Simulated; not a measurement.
# HfSc2N2: from a guess to a relaxed structure

The task: take a trial cell of HfSc2N2 to zero force and stress.

Program: an electronic-structure code. Level of theory: DFT PBE, scalar-relativistic, plane waves, PAW. These are calculated values, not measurements.

## 1. Starting point

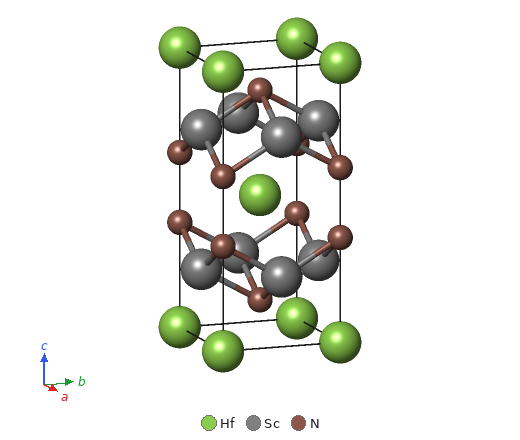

The starting structure, seen slightly off an axis (hafnium green, scandium grey, nitrogen brown). Atoms on the faces are drawn again on the opposite ones. The cell drawn here is the conventional one.

As a file:

```cif
data_structure
_symmetry_space_group_name_H-M 'P 1'
_symmetry_Int_Tables_number 1
_cell_length_a 5.3555
_cell_length_b 5.3555
_cell_length_c 5.3555
_cell_angle_alpha 136.338
_cell_angle_beta 136.338
_cell_angle_gamma 63.458
_cell_volume 72.27
loop_
_atom_site_label
_atom_site_type_symbol
_atom_site_fract_x
_atom_site_fract_y
_atom_site_fract_z
_atom_site_occupancy
Hf1 Hf 0.00000 0.00000 0.00000 1
Sc1 Sc 0.75000 0.25000 0.50000 1
Sc2 Sc 0.25000 0.75000 0.50000 1
N1 N 0.37500 0.37500 0.00000 1
N2 N 0.62500 0.62500 0.00000 1
```

Recipe of the guess: species swapped into a database cell of PrNi2Sn2 (I4/mmm, No. 139), with Hf on the Pr sites, Sc on the Ni sites and N on the Sn sites. Its size is a rough estimate.

## 2. A first look at the guess

The input, input.yaml:

```yaml
crystal:
  lattice:
    - [-1.99154655, 1.99154655, 4.55506146]
    - [1.99154655, -1.99154655, 4.55506146]
    - [1.99154655, 1.99154655, -4.55506146]
  atoms:
    - { symbol: Hf, position: [0.0, 0.0, 0.0] }
    - { symbol: Sc, position: [0.75, 0.25, 0.5] }
    - { symbol: Sc, position: [0.25, 0.75, 0.5] }
    - { symbol: "N", position: [0.375, 0.375, 0.0] }
    - { symbol: "N", position: [0.625, 0.625, 0.0] }
basis:
  ecutwfc: 420
kpoints:
  mp_grid: { grid: [6, 6, 6] }
hamiltonian:
  xc: pbe
scf:
  occupations: { method: gaussian, width: 0.1 }
  lower_state_search: "off"
output:
  forces: true
  stress: true
  eigenvalues: true
```

On the command line:

```console
$ dft run input.yaml --threads 1 --pin off --max-ram 2560MiB --backend cpu --events-out ev --progress --plain --runs-dir out
```

The log of the run (excerpt; [...] marks lines left out):

```text
[...]
SCF converged after 8 iterations
Free energy (F): -20760.234629 eV
[...]
E sigma→0 (E₀):  -20760.221244 eV
Entropy (-TS):   -0.026768 eV (-5.354 meV/atom)
Fermi energy:    14.763937 eV
[...]
--- Forces (eV/Å), atoms counted from 1 ---
  atom   1  Hf     0.00000000     0.00000000    -0.00000000
  atom   2  Sc     0.00000000    -0.00000000    -0.00000000
  atom   3  Sc    -0.00000000     0.00000000     0.00000000
  atom   4  N     -0.00000000    -0.00000000    -1.69950197
  atom   5  N      0.00000000     0.00000000     1.69950197
[...]
--- Stress (GPa, compression-positive) ---
       -9.702998       0.000000      -0.000000
        0.000000      -9.702998      -0.000000
       -0.000000      -0.000000      17.524686
  P = ⅓ Tr σ = -0.6271 GPa (-6.271 kbar)
--- Band table (eV; the first three rows and the last of 30) ---
[...]
```

Wall time 4.9 s (1 thread of Arm Neoverse V2, shared host); peak memory 0.39 GiB.

From the probe: pressure -0.6 GPa, largest force 1.70 eV/Å, gap on this mesh none (metal). A guess like this is first relaxed loosely on the coarse mesh.

## 3. A loose first relaxation

input.yaml, as its differences from that of step 2:

```diff
@@ -24 +24,6 @@
   eigenvalues: true
+relax:
+  adjacent_minimum: "off"
+  f_tol: 0.04
+  max_steps: 70
+  cell: { stress_tol: 0.4 }
```

On the command line:

```console
$ dft run input.yaml --threads 1 --pin off --max-ram 2560MiB --backend cpu --events-out ev --progress --plain --runs-dir out
```

The log of the run:

```text
Warning: RAYON_NUM_THREADS=1 ignored (pool sized by the plan → 1); use --threads N
Engine: dft, aarch64-unknown-linux-gnu
Pseudopotentials: kind: paw
Pseudopotential: Hf, paw, valence charge 26, recommended cutoff 420 eV (normal), Hf.paw
Pseudopotential: Sc, paw, valence charge 11, recommended cutoff 420 eV (normal), Sc.paw
Pseudopotential: N, paw, valence charge 5, recommended cutoff 420 eV (normal), N.paw
Functional definition: PBE
  parameter kappa = 0.804
  parameter beta = 0.06672455060314922
  exchange = pbe_x(kappa = kappa, mu = beta*pi^2/3)
  correlation = pbe_c(beta = beta)
Crystal: 5 atoms, lattice volume = 72.266 Å³
Basis set: ecut = 420 eV, 1395 PW (Γ), exchange–correlation on 72×72×72 points (8 copies of the dense FFT grid, shifted against one another)
Bands: 35, of which v1, the nominal top of the filled ones, is band 29 counted from 1 (28 counted from 0)
Symmetry: 16 space group operations
Space group: I4/mmm (ITA 139), of the structure as read, at distance tolerance 4.2e-5 Å
k-points: 30 of 216
Non-local potential: Hf, projectors of the file, l = 0: 3, l = 1: 2, l = 2: 2, l = 3: 3
Non-local potential: Sc, projectors of the file, l = 0: 3, l = 1: 2, l = 2: 3, l = 3: 1
Non-local potential: N, projectors of the file, l = 0: 2, l = 1: 2, l = 2: 1
PAW form: soft (Blöchl's): semilocal exchange-correlation on the pseudo side does not see the compensation charge
PAW one-centre angular grid: Hf, 590 points (default); XC on 64 Gauss nodes
PAW one-centre angular grid: Sc, 590 points (default); XC on 64 Gauss nodes
PAW one-centre angular grid: N, 110 points (default); XC on 64 Gauss nodes
Initial density: superposition of atomic densities (neutral atoms: chi_scale 0, normalization atom), corrected by the library's trained network
Initial wavefunctions: pseudopotential atomic-orbital guess
Functional: x = pbe(κ = 0.804, μ = 0.2195149727645171), c = pbe(β = 0.06672455060314922)
SCF iter   1: F=—  HF=-20760.245979 eV  |F-HF|=—  |Δ(HF+E_count)|=         —  Δρ=1.02e-2  dr2=1.03e-1  ethr=1.77e-3  ⟨swp⟩=4.3  Hψ=3343  notcnv=0
preconditioner: auto → Kerker (q_TF=auto, 2.630 Å⁻¹)  [metal: Δε(μ)=0.033 eV  Ē_g=14.690 eV  σ=0.100 eV  W_gap=0.18  n_scr=30 (ndim 8)  ℏωp=29.6 eV  f_vac=0.000  D(μ)=4.59/eV (n_scr^D=36)]
SCF iter   2: F=—  HF=-20760.237823 eV  |F-HF|=—  |Δ(HF+E_count)|=   8.16e-3  Δρ=5.13e-3  dr2=3.03e-2  ethr=1.77e-4  ⟨swp⟩=1.0  Hψ=1290  notcnv=0
SCF iter   3: F=—  HF=-20760.234652 eV  |F-HF|=—  |Δ(HF+E_count)|=   3.17e-3  Δρ=7.31e-4  dr2=6.73e-4  ethr=5.23e-5  ⟨swp⟩=1.9  Hψ=1141  notcnv=0
SCF iter   4: F=—  HF=-20760.234643 eV  |F-HF|=—  |Δ(HF+E_count)|=   8.44e-6  Δρ=2.14e-4  dr2=2.83e-5  ethr=1.16e-6  ⟨swp⟩=2.0  Hψ=1235  notcnv=0
SCF iter   5: F=—  HF=-20760.234638 eV  |F-HF|=—  |Δ(HF+E_count)|=   5.35e-6  Δρ=7.73e-5  dr2=5.58e-6  ethr=4.88e-8  ⟨swp⟩=2.1  Hψ=1810  notcnv=0
SCF iter   6: F=—  HF=-20760.234629 eV  |F-HF|=—  |Δ(HF+E_count)|=   9.52e-6  Δρ=3.69e-5  dr2=9.32e-7  ethr=9.63e-9  ⟨swp⟩=2.5  Hψ=1932  notcnv=0
SCF iter   7: F=—  HF=-20760.234629 eV  |F-HF|=—  |Δ(HF+E_count)|=   6.90e-8  Δρ=9.59e-6  dr2=9.89e-8  ethr=1.72e-10  ⟨swp⟩=6.2  Hψ=4299  notcnv=0
SCF iter   8: F=-20760.234629 eV  HF=-20760.234629 eV  |F-HF|=6.63e-9  |Δ(HF+E_count)|=   1.45e-8  Δρ=3.12e-6  dr2=6.16e-9  ethr=1.71e-10  ⟨swp⟩=4.0  Hψ=3554  notcnv=0
SCF 1 converged in 8 iterations: F = -20760.234629 eV  dr2 = 6.16e-9
relax step   1: F+E_penalty+E_count = -20760.23462858 eV  Δ(F+E_penalty+E_count) = +0.000e0 eV  max|allowed force component| = 1.700e0 eV/Å  Δτ_max = 0.0000 Å  P = -0.627 GPa  Ω = 72.266 Å³  (8 SCF iters, dr2 threshold 1.00e-7 eV, accepted)
Crystal: 5 atoms, lattice volume = 73.142 Å³
Basis set: ecut = 420 eV, 1459 PW (Γ), exchange–correlation on 72×72×72 points (8 copies of the dense FFT grid, shifted against one another)
Initial density: handed on by an earlier stage of this run
Initial wavefunctions: those handed on with the density
iter 1 solved again at ethr=6.40e-4 eV; its pass at ethr=3.10e-3 eV (dr2=3.71e-1 eV) is discarded
SCF iter   1: F=—  HF=-20761.001680 eV  |F-HF|=—  |Δ(HF+E_count)|=         —  Δρ=1.86e-2  dr2=3.71e-1  ethr=6.40e-4  ⟨swp⟩=1.0  Hψ=5478  notcnv=0
preconditioner: auto → Kerker (q_TF=auto, 2.625 Å⁻¹)  [metal: Δε(μ)=0.039 eV  Ē_g=14.773 eV  σ=0.100 eV  W_gap=0.21  n_scr=30 (ndim 8)  ℏωp=29.4 eV  f_vac=0.000  D(μ)=4.89/eV (n_scr^D=52)]
SCF iter   2: F=—  HF=-20760.955565 eV  |F-HF|=—  |Δ(HF+E_count)|=   4.61e-2  Δρ=7.25e-3  dr2=6.38e-2  ethr=6.40e-4  ⟨swp⟩=2.0  Hψ=1325  notcnv=0
SCF iter   3: F=—  HF=-20760.947291 eV  |F-HF|=—  |Δ(HF+E_count)|=   8.27e-3  Δρ=2.30e-3  dr2=4.33e-3  ethr=1.10e-4  ⟨swp⟩=2.0  Hψ=1491  notcnv=0
SCF iter   4: F=—  HF=-20760.944164 eV  |F-HF|=—  |Δ(HF+E_count)|=   3.13e-3  Δρ=1.58e-3  dr2=2.17e-3  ethr=7.47e-6  ⟨swp⟩=2.2  Hψ=1858  notcnv=0
SCF iter   5: F=—  HF=-20760.943760 eV  |F-HF|=—  |Δ(HF+E_count)|=   4.04e-4  Δρ=4.31e-4  dr2=1.32e-4  ethr=3.74e-6  ⟨swp⟩=2.0  Hψ=1482  notcnv=0
SCF iter   6: F=—  HF=-20760.943671 eV  |F-HF|=—  |Δ(HF+E_count)|=   8.93e-5  Δρ=1.58e-4  dr2=1.93e-5  ethr=2.28e-7  ⟨swp⟩=2.0  Hψ=1925  notcnv=0
SCF iter   7: F=—  HF=-20760.943670 eV  |F-HF|=—  |Δ(HF+E_count)|=   7.04e-7  Δρ=2.82e-5  dr2=6.20e-7  ethr=3.33e-8  ⟨swp⟩=2.0  Hψ=1828  notcnv=0
SCF iter   8: F=—  HF=-20760.943670 eV  |F-HF|=—  |Δ(HF+E_count)|=   4.52e-7  Δρ=9.74e-6  dr2=7.37e-8  ethr=8.62e-10  ⟨swp⟩=5.5  Hψ=4427  notcnv=0
SCF iter   9: F=-20760.943670 eV  HF=-20760.943670 eV  |F-HF|=5.82e-10  |Δ(HF+E_count)|=   2.03e-7  Δρ=2.59e-6  dr2=3.95e-9  ethr=1.27e-10  ⟨swp⟩=4.3  Hψ=3776  notcnv=0
SCF 2 converged in 9 iterations: F = -20760.943670 eV  dr2 = 3.95e-9
relax step   2: F+E_penalty+E_count = -20760.94367014 eV  Δ(F+E_penalty+E_count) = -7.090e-1 eV  max|allowed force component| = 7.571e-1 eV/Å  Δτ_max = 0.0771 Å  P = -1.066 GPa  Ω = 73.142 Å³  energy of the carried Pulay correction = -1.459e-3 eV  (9 SCF iters, dr2 threshold 5.00e-7 eV, accepted)
Crystal: 5 atoms, lattice volume = 71.908 Å³
Basis set: ecut = 420 eV, 1373 PW (Γ), exchange–correlation on 72×72×72 points (8 copies of the dense FFT grid, shifted against one another)
iter 1 solved again at ethr=1.95e-4 eV; its pass at ethr=3.10e-3 eV (dr2=1.13e-1 eV) is discarded
SCF iter   1: F=—  HF=-20761.416832 eV  |F-HF|=—  |Δ(HF+E_count)|=         —  Δρ=1.15e-2  dr2=1.13e-1  ethr=1.95e-4  ⟨swp⟩=2.0  Hψ=6319  notcnv=0
preconditioner: auto → Kerker (q_TF=auto, 2.632 Å⁻¹)  [metal: Δε(μ)=0.011 eV  Ē_g=14.891 eV  σ=0.100 eV  W_gap=0.06  n_scr=24 (ndim 8)  ℏωp=29.7 eV  f_vac=0.000  D(μ)=6.41/eV (n_scr^D=78)]
SCF iter   2: F=—  HF=-20761.402920 eV  |F-HF|=—  |Δ(HF+E_count)|=   1.39e-2  Δρ=5.40e-3  dr2=1.15e-2  ethr=1.95e-4  ⟨swp⟩=2.1  Hψ=1601  notcnv=0
SCF iter   3: F=—  HF=-20761.402093 eV  |F-HF|=—  |Δ(HF+E_count)|=   8.27e-4  Δρ=2.97e-3  dr2=3.76e-3  ethr=1.99e-5  ⟨swp⟩=2.2  Hψ=1621  notcnv=0
SCF iter   4: F=—  HF=-20761.402168 eV  |F-HF|=—  |Δ(HF+E_count)|=   7.56e-5  Δρ=6.00e-4  dr2=2.85e-4  ethr=6.49e-6  ⟨swp⟩=2.0  Hψ=1538  notcnv=0
SCF iter   5: F=—  HF=-20761.401994 eV  |F-HF|=—  |Δ(HF+E_count)|=   1.74e-4  Δρ=3.12e-4  dr2=7.56e-5  ethr=4.92e-7  ⟨swp⟩=2.3  Hψ=1976  notcnv=0
SCF iter   6: F=—  HF=-20761.401998 eV  |F-HF|=—  |Δ(HF+E_count)|=   3.89e-6  Δρ=8.35e-5  dr2=6.04e-6  ethr=1.30e-7  ⟨swp⟩=2.2  Hψ=1678  notcnv=0
SCF iter   7: F=-20761.401998 eV  HF=-20761.401998 eV  |F-HF|=1.07e-9  |Δ(HF+E_count)|=   3.51e-7  Δρ=2.05e-5  dr2=3.67e-7  ethr=8.62e-10  ⟨swp⟩=6.0  Hψ=6125  notcnv=0
SCF 3 converged in 7 iterations: F = -20761.401998 eV  dr2 = 3.67e-7
relax step   3: F+E_penalty+E_count = -20761.40199832 eV  Δ(F+E_penalty+E_count) = -4.583e-1 eV  max|allowed force component| = 3.936e-1 eV/Å  Δτ_max = 0.0400 Å  P = +1.642 GPa  Ω = 71.908 Å³  energy of the carried Pulay correction = +6.022e-4 eV  (7 SCF iters, dr2 threshold 5.00e-7 eV, accepted)
[... 12 lines left out ...]
relax step   4: F+E_penalty+E_count = -20761.68029912 eV  Δ(F+E_penalty+E_count) = -2.783e-1 eV  max|allowed force component| = 7.099e-1 eV/Å  Δτ_max = 0.0393 Å  P = +0.353 GPa  Ω = 70.665 Å³  energy of the carried Pulay correction = +2.713e-3 eV  (7 SCF iters, dr2 threshold 5.00e-7 eV, accepted)
[... 13 lines left out ...]
relax step   5: F+E_penalty+E_count = -20761.73786366 eV  Δ(F+E_penalty+E_count) = -5.756e-2 eV  max|allowed force component| = 1.189e-1 eV/Å  Δτ_max = 0.1269 Å  P = -0.765 GPa  Ω = 66.453 Å³  energy of the carried Pulay correction = +1.015e-2 eV  (8 SCF iters, dr2 threshold 5.00e-7 eV, accepted)
[... 13 lines left out ...]
relax step   6: F+E_penalty+E_count = -20761.79756386 eV  Δ(F+E_penalty+E_count) = -5.970e-2 eV  max|allowed force component| = 6.539e-2 eV/Å  Δτ_max = 0.0264 Å  P = -0.491 GPa  Ω = 67.591 Å³  energy of the carried Pulay correction = +8.094e-3 eV  (8 SCF iters, dr2 threshold 5.00e-7 eV, accepted)
[... 9 lines left out ...]
relax step   7: F+E_penalty+E_count = -20761.79898119 eV  Δ(F+E_penalty+E_count) = -1.417e-3 eV  max|allowed force component| = 2.937e-2 eV/Å  Δτ_max = 0.0066 Å  P = +0.297 GPa  Ω = 67.472 Å³  energy of the carried Pulay correction = +8.307e-3 eV  (5 SCF iters, dr2 threshold 5.00e-7 eV, accepted)
[... 12 lines left out ...]
relax step   8: F+E_penalty+E_count = -20761.83597021 eV  Δ(F+E_penalty+E_count) = -3.699e-2 eV  max|allowed force component| = 2.067e-2 eV/Å  Δτ_max = 0.0000 Å  P = +0.851 GPa  Ω = 67.472 Å³  stress off target by 2.20e0 GPa  SCF on the basis re-selected at this cell (its energy is not comparable with the rows above)  (7 SCF iters)
[... 11 lines left out ...]
relax step   9: F+E_penalty+E_count = -20761.83866158 eV  Δ(F+E_penalty+E_count) = -2.691e-3 eV  max|allowed force component| = 5.884e-3 eV/Å  Δτ_max = 0.0022 Å  P = +0.096 GPa  Ω = 67.685 Å³  energy of the carried Pulay correction = -4.185e-4 eV  (6 SCF iters, dr2 threshold 5.00e-7 eV, accepted)
iter 1 solved again at ethr=4.15e-8 eV; its pass at ethr=3.10e-3 eV (dr2=2.41e-5 eV) is discarded
SCF iter   1: F=—  HF=-20761.839067 eV  |F-HF|=—  |Δ(HF+E_count)|=         —  Δρ=3.89e-5  dr2=6.47e-7  ethr=4.15e-8  ⟨swp⟩=3.2  Hψ=6197  notcnv=0
preconditioner: auto → Kerker (q_TF=auto, 2.659 Å⁻¹)  [metal: Δε(μ)=0.043 eV  Ē_g=17.292 eV  σ=0.100 eV  W_gap=0.24  n_scr=24 (ndim 8)  ℏωp=32.5 eV  f_vac=0.000  D(μ)=3.25/eV (n_scr^D=32)]
SCF iter   2: F=—  HF=-20761.839061 eV  |F-HF|=—  |Δ(HF+E_count)|=   6.23e-6  Δρ=1.79e-5  dr2=9.59e-8  ethr=1.11e-9  ⟨swp⟩=2.0  Hψ=1673  notcnv=0
SCF iter   3: F=—  HF=-20761.839061 eV  |F-HF|=—  |Δ(HF+E_count)|=   5.33e-8  Δρ=1.05e-5  dr2=3.20e-8  ethr=1.65e-10  ⟨swp⟩=2.0  Hψ=1406  notcnv=0
SCF iter   4: F=—  HF=-20761.839061 eV  |F-HF|=—  |Δ(HF+E_count)|=   3.77e-8  Δρ=3.20e-6  dr2=1.02e-8  ethr=5.51e-11  ⟨swp⟩=2.0  Hψ=1501  notcnv=0
SCF iter   5: F=-20761.839061 eV  HF=-20761.839061 eV  |F-HF|=6.08e-10  |Δ(HF+E_count)|=   1.73e-9  Δρ=1.24e-6  dr2=1.65e-9  ethr=5.52e-12  ⟨swp⟩=3.5  Hψ=4178  notcnv=0
SCF 10 converged in 5 iterations: F = -20761.839061 eV  dr2 = 1.65e-9
relax step  10: F+E_penalty+E_count = -20761.83906061 eV  Δ(F+E_penalty+E_count) = -3.990e-4 eV  max|allowed force component| = 5.644e-3 eV/Å  Δτ_max = 0.0000 Å  P = +0.105 GPa  Ω = 67.685 Å³  stress off target by 2.55e-1 GPa  SCF on the basis re-selected at this cell (its energy is not comparable with the rows above)  (5 SCF iters)
basis re-selected at this cell: Δ(F+E_penalty+E_count) = -3.990e-4 eV, ΔP = +0.009 GPa vs the last step (what re-selecting the basis moved, of the pressure what is left beyond the Pulay correction that the steps carried, after the strain that the cell walked since its last selection, with what the two solves' SCF thresholds leave and, on support functions, any second-order correction that the steps lacked; it is no measure of the basis error at this ecutwfc). This SCF's stress stands 2.55e-1 GPa from its target on what of the cell is left free (relax.cell.stress_tol is 4.00e-1 GPa) and its largest allowed force component is 5.64e-3 eV/Å (relax.f_tol is 4.00e-2 eV/Å): within both
SCF converged after 5 iterations
Free energy (F): -20761.839061 eV
Harris-Foulkes:  -20761.839061 eV  (|F-HF|=6.08e-10)
Internal energy: -20761.822819 eV  (E = F + TS)
E sigma→0 (E₀):  -20761.830940 eV
Entropy (-TS):   -0.016241 eV (-3.248 meV/atom)
Fermi energy:    16.081658 eV
--- Per-component energies (eV) ---
  E_band       = -204.886970
  E_kinetic    = 1210.249886
  E_local      = -7143.753102  (includes V_loc(G=0)·N_el)
  E_nonlocal   = -985.299517
  E_hartree    = 3118.492635
  E_xc         = -630.791275
  E_vxc        = -680.227382  (∫ρ·V_xc dr)
  E_paw        = -9091.232024  (= ΣΔE_a)
  E_vpaw       = 1157.156630  (= ΣTr[D̂ρ^β])
  E_aug_tail   = 0.000194  (compensation charges beyond the density's cutoff)
  E_ewald      = -7239.489615
  E_smearing   = -0.016241  (= −TS)
  E_closure    = -0.000000  (closes the sum)
  Σ components = -20761.839061   (vs F -20761.839061, Δ=0.00e0)
--- Forces (eV/Å), atoms counted from 1 ---
  atom   1  Hf     0.00000000     0.00000000     0.00000000
  atom   2  Sc     0.00000000     0.00000000     0.00000000
  atom   3  Sc     0.00000000     0.00000000     0.00000000
  atom   4  N     -0.00000000     0.00000000    -0.00564362
  atom   5  N      0.00000000     0.00000000     0.00564362
  max |Σ_I F_I| component: 1.73e-18 eV/Å
--- Stress (GPa, compression-positive) ---
        0.030655       0.000000      -0.000000
        0.000000       0.030655       0.000000
       -0.000000       0.000000       0.255055
  P = ⅓ Tr σ = 0.1055 GPa (1.055 kbar)
--- Band table (eV; the first three rows and the last of 30) ---
  k-point 0: bands = ["-47.1523", "-33.0287", "-32.3417", "-15.7453", "-15.7453", "-15.6447", "-12.3130", "-12.3130", "-11.7010", "-11.0701", "-10.6925", "-10.6925", "1.0968", "2.3196", "2.8420", "2.8420", "2.8434", "2.8510", "2.8903", "2.8903", "2.9357", "10.1477", "11.7975", "11.8624", "11.8624", "13.1913", "13.1913", "14.4111", "14.9220", "15.0603", "16.9455", "17.7266", "18.1887", "18.1902", "18.1902"]
  k-point 1: bands = ["-47.1505", "-32.9423", "-32.4266", "-15.7751", "-15.7737", "-15.6341", "-12.4242", "-11.8857", "-11.6151", "-11.2483", "-11.1407", "-10.6434", "1.3692", "2.3578", "2.8427", "2.8437", "2.8454", "2.8540", "2.8885", "2.8886", "2.9253", "10.5256", "10.9618", "11.9087", "12.3356", "12.5632", "13.3400", "15.4236", "15.7411", "16.1591", "16.6407", "16.9590", "17.6510", "17.9092", "18.0140"]
  k-point 2: bands = ["-47.1468", "-32.7639", "-32.5915", "-15.8303", "-15.8293", "-15.6149", "-12.6319", "-12.2678", "-11.4427", "-11.2781", "-10.9792", "-10.5442", "1.7362", "2.3865", "2.8434", "2.8460", "2.8605", "2.8851", "2.8852", "2.8882", "2.9149", "10.4156", "11.4669", "11.6095", "12.0785", "12.6872", "13.7713", "14.8114", "15.6944", "16.1162", "17.3182", "17.7381", "17.7923", "18.7211", "18.9645"]
  k-point 29: bands = ["-47.1523", "-33.0291", "-32.3417", "-15.7465", "-15.7465", "-15.6248", "-12.3104", "-12.3104", "-11.7394", "-11.0693", "-10.6928", "-10.6928", "1.5915", "1.8571", "2.8419", "2.8419", "2.8433", "2.8522", "2.8913", "2.8913", "2.9122", "9.7457", "11.7536", "11.7536", "12.4192", "13.1468", "13.1468", "14.4652", "14.5170", "15.1045", "17.2151", "17.5138", "18.5008", "18.6885", "19.0062"]
--- Relaxed structure (8 steps of the walk, 8 accepted, 2 SCFs on fresh bases) ---
  F+E_penalty+E_count = -20761.83906061 eV   max|allowed force component| = 5.644e-3 eV/Å   (the final SCF, on the basis selected at the relaxed cell)
  cell:  # Å, volume = 67.6852 Å³
    - [-1.7844503655503143, 1.7844503655503143, 5.314039213873173]
    - [1.7844503655503143, -1.7844503655503143, 5.314039213873173]
    - [1.7844503655503143, 1.7844503655503143, -5.314039213873173]
  atoms:
    - { symbol: Hf, position: [-9.52085658563627e-21, -9.52085658563708e-21, 4.395649968334297e-35] }
    - { symbol: Sc, position: [0.7500000000000001, 0.24999999999999994, 0.5000000000000001] }
    - { symbol: Sc, position: [0.24999999999999994, 0.7500000000000001, 0.5000000000000001] }
    - { symbol: N, position: [0.37700941905692453, 0.37700941905692453, 2.224150175392208e-33] }
    - { symbol: N, position: [0.6229905809430754, 0.6229905809430754, 6.9398411374542546e-34] }
```

Run time: 57 s. Hardware: 1 thread of Arm Neoverse V2, shared host; peak memory 0.42 GiB.

The steps of the relaxation:

| step | E - E(step 1) (eV/cell) | largest force component (eV/Å) | pressure (GPa) | volume (Å³) |
| --- | --- | --- | --- | --- |
| 1 | 0.0000 | 1.6995 | -0.63 | 72.27 |
| 2 | -0.7090 | 0.7571 | -1.07 | 73.14 |
| 3 | -1.1674 | 0.3936 | 1.64 | 71.91 |
| 4 | -1.4457 | 0.7099 | 0.35 | 70.66 |
| 5 | -1.5032 | 0.1189 | -0.76 | 66.45 |
| 6 | -1.5629 | 0.0654 | -0.49 | 67.59 |
| 7 | -1.5644 | 0.0294 | 0.30 | 67.47 |
| 8 | -1.6013 | 0.0207 | 0.85 | 67.47 |
| 9 | -1.6040 | 0.0059 | 0.10 | 67.69 |
| 10 | -1.6044 | 0.0056 | 0.11 | 67.69 |

Step 1 is the start. Steps 8, 10 each repeat the geometry before them on a plane-wave basis chosen anew, so the energy can jump there without any move.

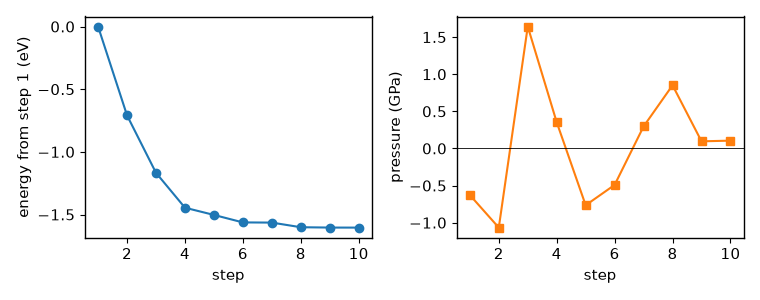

Energy and pressure along the relaxation.

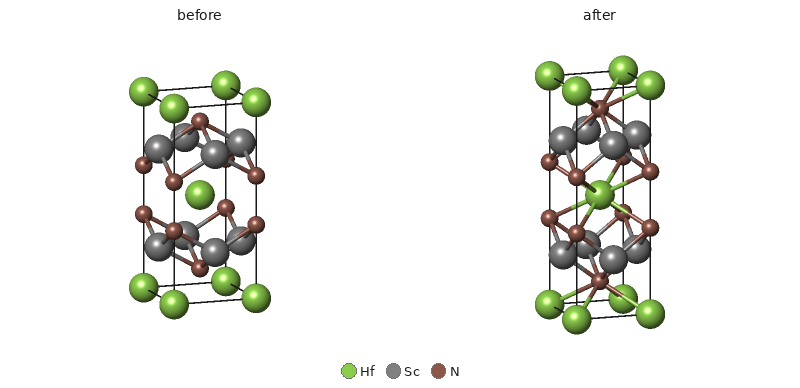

Before and after, at one scale.

Lengths and angles in the start's conventional setting:

|  | before | after | change |
| --- | --- | --- | --- |
| a (Å) | 3.983 | 3.569 | -10.4 % |
| b (Å) | 3.983 | 3.569 | -10.4 % |
| c (Å) | 9.110 | 10.628 | +16.7 % |
| volume (Å³/atom) | 14.45 | 13.54 | -6.3 % |
| shortest distance (Å) | 2.278 | 2.237 | -1.8 % |
| space group (0.01 Å) | I4/mmm | I4/mmm | same |

Forces and stress were held to the start's 16 operations: a distortion of lower symmetry was not tested.

[end of part 1 of 3]
